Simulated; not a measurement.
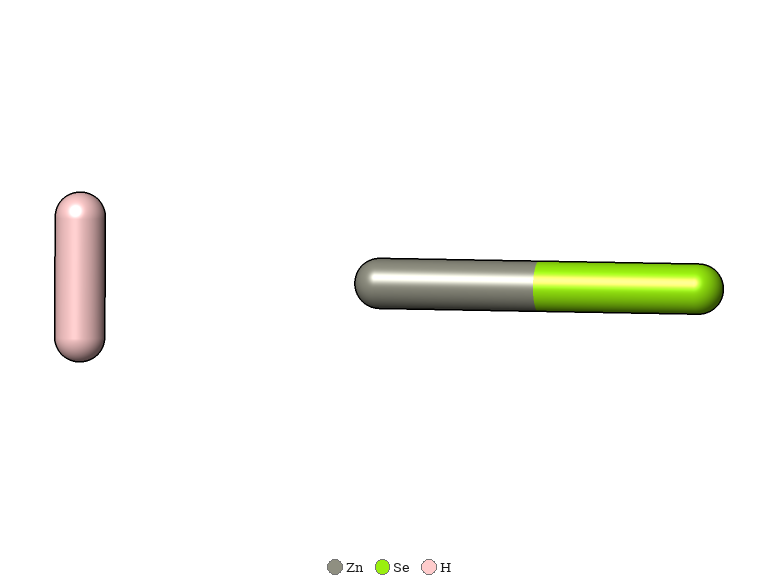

Starting geometry of the run.

The calculation was set up as follows.

```yaml
crystal:
  periodic: [false, false, false]
  atoms:
    - {symbol: Zn, position_ang: [-0.159109, -0.511963, -0.105413]}
    - {symbol: Se, position_ang: [-1.119984, 1.349389, -0.614854]}
    - {symbol: H, position_ang: [0.737963, -2.161023, 0.762122]}
    - {symbol: H, position_ang: [0.755041, -2.366927, 0.000796]}
basis:
  gaussian: {orbitals: def2-TZVP}
hamiltonian: {xc: pbe0, dispersion: d4}
relax: {f_tol: 0.005, max_steps: 200}
```

It was started with:

```sh
dft run in.yaml --threads 2 --pin off --events-out ev --progress --plain --max-ram 4352MiB
```

Result (its end):

```
mean field -113786.29733387 eV, -4181.5692998973 hartree, gradient 1.9e-5 eV, S^2 0.000000; 1 other end points of the search recorded, 0 dependent functions left out
the calculation of the forces begins
reference -113786.29736051 eV, -4181.5693008763 hartree; 33, 33 occupied and 75, 75 virtual orbitals, 888 factors
Total energy: -113786.34407630 eV, -4181.5710176499 hartree
Atom 0 at    -0.164077    -0.501585    -0.105922 Å, force    -0.000168     0.000356     0.000020 eV/Å
Atom 1 at    -1.123539     1.355836    -0.618099 Å, force    -0.000079     0.000133    -0.000114 eV/Å
Atom 2 at     0.743268    -2.174179     0.752413 Å, force     0.000171    -0.000334     0.000087 eV/Å
Atom 3 at     0.758259    -2.370596     0.014259 Å, force     0.000075    -0.000155     0.000008 eV/Å
Dipole moment:     0.647879    -1.254189     0.345991 e Å
```

The PBE0-D4/def2-TZVP run behind this (4 atoms in its input) took 16 s of wall time on 2 threads of Arm Neoverse V2. The host was shared, so the time is rough. The program was a development build.
